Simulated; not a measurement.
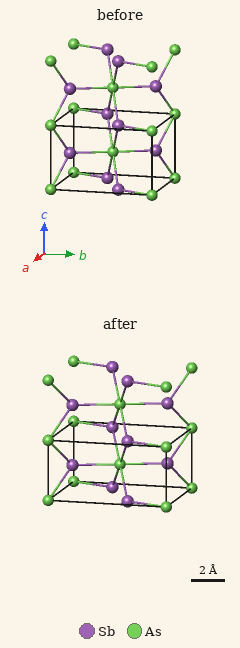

The structure of a crystal of Sb2As (built on the marcasite_58 type) (coarse preliminary run) before (top) and after (bottom) a relaxation, at one scale.

Style: ball-and-stick. Shown: the cell of the calculation, repeated 1 × 1 × 2 with one cell outlined, slightly off an axis.

Case: marcasite type (Pnnm, No. 58).

Method: DFT PBE, scalar-relativistic, plane waves, PAW. Set-up: plane-wave cutoff 420 eV; k-point mesh 4 × 4 × 4; occupations gaussian; smearing width 0.1 eV; no spin polarisation; cell and atoms relaxed; force threshold 0.04 eV/Å; at most 70 steps.

### What changed between the two?

Over 9 accepted moves (11 points after the start) the energy falls by 350 meV per atom. The largest force component goes from 0.48 to 0.016 eV/Å. The pressure goes from 19.30 to 0.07 GPa. At 2 points the geometry stayed and the basis and grid were re-selected for the new cell (energy shift of 6.3 meV per atom at most each time). The largest moves relative to the cell, 0.18 Å, are those of Sb atoms. As stays in place. The volume changes by +21.3 %, with a 5.316 → 5.909 Å (+11.1 %), b 6.489 → 7.567 Å (+16.6 %), c 4.051 → 3.790 Å (−6.4 %). Some distances before and after: As–Sb 2.678 → 2.949 Å, Sb–Sb 2.649 → 2.901 Å, As–Sb 2.694 → 2.887 Å. Among the angles between lasting bonds that change: Sb–As–Sb 97.5° → 82.1°, Sb–As–Sb 82.5° → 97.9°, As–Sb–As 97.5° → 82.1°. The space group stays Pnnm (No. 58).

Limits of the set-up: the k-point mesh may be coarse for a cell with partly filled bands.

Cost: the PBE cell relaxation behind this (6 atoms in its input) took 89 s of wall time on one thread of Intel Xeon 6975P-C (Granite Rapids), with a peak memory of 0.55 GiB. Command: `dft run input.yaml --threads 1 --pin off --max-ram 2560MiB --backend cpu --events-out ev --progress --plain --runs-dir out`. The host was shared with other jobs. The program was a development build.
